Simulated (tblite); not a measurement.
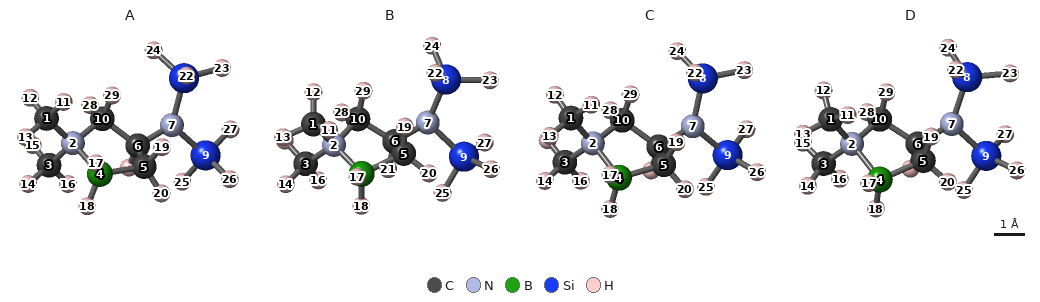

4 geometries from one relaxation of C$_{5}$H$_{19}$BN$_{2}$Si$_{2}$, in shuffled order. The picture is a ball-and-stick view, seen at a tilt.

Level of theory: GFN2-xTB geometry optimisation, gas phase (tblite 0.8.0). 

Order the frames from highest to lowest energy.

Answer. B, D, C, A. They are steps 0, 19, 60, 139, at +33.2 kcal/mol, +4.97 kcal/mol, +0.74 kcal/mol relative to the last. The energy falls by 33.2 kcal/mol in 139 geometry steps. H11 moves most after the best rigid fit: 1.05 Å. Largest moves by element: H 1.05 Å, C 0.44 Å, B 0.33 Å, N 0.21 Å, Si 0.13 Å. Near-neighbour distances that change, for instance: N2–B4 1.529 → 1.682 Å, C6–C10 1.469 → 1.527 Å, C6–N7 1.406 → 1.455 Å, N7–Si9 1.784 → 1.739 Å. Among the angles between lasting bonds that change: B4–C5–C6 95.7° → 105.0°, H19–C5–H20 116.0° → 106.7°, N2–B4–H17 115.9° → 106.9°. Among other motions, torsion angles change about C1–N2 by about 45°, B4–C5 by about 30°, N2–B4 by about 25°. The run took 1.6 s on 1 thread of Intel(R) Xeon(R) 6975P-C, on a shared host.
